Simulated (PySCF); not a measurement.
**NMR shielding calculation of C$_{3}$H$_{4}$FNOSi**

C$_{3}$H$_{4}$FNOSi, computed with GIAO PBE0/pcSseg-1 NMR shielding, non-relativistic, gas phase (PySCF 2.14.0).

The geometry comes from this level: GFN2-xTB. It belongs to a series of runs on one base structure; here: PBE0/pcSseg-1; grid level 4; conv 1e-07. Figures and captions count atoms from 1; the log counts them from 0 in places.

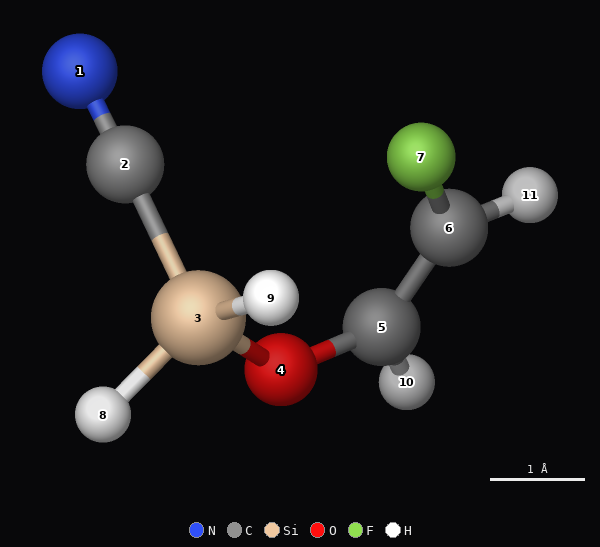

The structure as given in the input (ball-and-stick view, seen at a tilt; atoms are numbered from 1 in the order of the input).

**The input**
```
{"job": {"kind": "nmr", "xc": "PBE0", "basis": "pcSseg-1", "pop": false, "grid": 4, "scf": {"conv": 1e-07}}, "charge": 0, "multiplicity": 1}
N     -1.552157     2.689637     0.184050
C     -1.512744     1.545322     0.173748
Si    -1.449913    -0.325884     0.127741
O     -0.207357    -0.815307    -0.816465
C      1.120220    -0.667434    -0.750728
C      1.804111    -0.117076     0.240677
F      1.187432     0.366746     1.338336
H     -2.545497    -0.827921    -0.686017
H     -1.356765    -0.786495     1.507676
H      1.644163    -1.051064    -1.615788
H      2.873933    -0.007853     0.270808
```

The first line tells a small driver script what to run in PySCF; the rest is the geometry in Å.

Run as:
```bash
OMP_NUM_THREADS=1 python <driver script> task.json out
```

**Log**
```
final grid: 262552 points
cycle   1  E = -635.3718714241  dE =  9.854e-01  |g| = 7.390e-01  |ddm| = 3.104e+00
cycle   2  E = -635.1681481837  dE =  2.037e-01  |g| = 1.262e+00  |ddm| = 1.296e+00
cycle   3  E = -635.4637740792  dE = -2.956e-01  |g| = 2.023e-01  |ddm| = 8.966e-01
cycle   4  E = -635.4706751854  dE = -6.901e-03  |g| = 9.510e-02  |ddm| = 1.548e-01
cycle   5  E = -635.4723605870  dE = -1.685e-03  |g| = 2.339e-02  |ddm| = 6.254e-02
cycle   6  E = -635.4724691382  dE = -1.086e-04  |g| = 9.409e-03  |ddm| = 2.488e-02
cycle   7  E = -635.4724866698  dE = -1.753e-05  |g| = 2.290e-03  |ddm| = 8.635e-03
cycle   8  E = -635.4724878125  dE = -1.143e-06  |g| = 1.932e-04  |ddm| = 1.851e-03
cycle   9  E = -635.4724878210  dE = -8.569e-09  |g| = 6.674e-05  |ddm| = 2.301e-04
converged SCF energy = -635.4724878210

GIAO shielding tensors (ppm)
atom      isotropic    diamagn.    paramagn.     s11        s22        s33       span
  0 N      -94.902     338.052    -432.954   -292.385   -285.486    293.164    585.548
  1 C       63.187     263.840    -200.653    -50.121    -47.500    287.181    337.303
  2 Si     400.654     879.088    -478.434    335.983    410.332    455.648    119.665
  3 O      257.986     395.553    -137.567    172.222    226.743    374.992    202.771
  4 C       54.115     250.398    -196.283    -34.842     84.595    112.591    147.433
  5 C       40.297     249.885    -209.588    -41.472     77.501     84.862    126.334
  6 F      345.262     476.444    -131.182    271.940    307.504    456.342    184.402
  7 H       26.708      27.867      -1.159     23.024     25.157     31.942      8.919
  8 H       26.399      28.916      -2.517     23.825     24.640     30.732      6.907
  9 H       25.702      29.008      -3.305     22.722     25.780     28.606      5.884
 10 H       24.949      29.002      -4.053     22.839     24.694     27.315      4.476
```

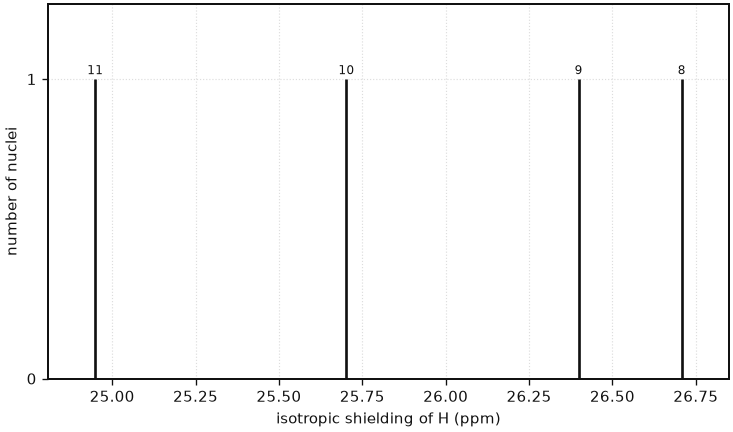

Isotropic shieldings of the hydrogen nuclei in this fixed geometry, labelled by atom number; shielding grows to the right, so chemical shift grows to the left. The least shielded is H11 (24.9 ppm), the most shielded H8 (26.7 ppm).

**Summary**

```json
{"quantity": "outcome", "value": "converged"}
{"quantity": "total energy", "value": "−635.472488 hartree"}
{"quantity": "HOMO", "value": "−7.37 eV"}
{"quantity": "LUMO", "value": "−0.99 eV"}
{"quantity": "dipole moment", "value": "3.77 D"}
{"quantity": "isotropic shielding, N", "value": "−94.9 ppm"}
{"quantity": "isotropic shielding, C", "value": "40.3 to 63.2 ppm"}
{"quantity": "isotropic shielding, Si", "value": "400.7 ppm"}
{"quantity": "isotropic shielding, O", "value": "258.0 ppm"}
{"quantity": "isotropic shielding, F", "value": "345.3 ppm"}
{"quantity": "hardware", "value": "1 CPU thread, shared host"}
{"quantity": "wall time", "value": "19 s"}
{"quantity": "peak memory", "value": "0.69 GiB"}
```

Settings chosen away from the usual ones: PBE0/pcSseg-1; grid level 4; conv 1e-07.

Hardware used: one thread of Arm Neoverse V2. The machine was shared with other jobs.
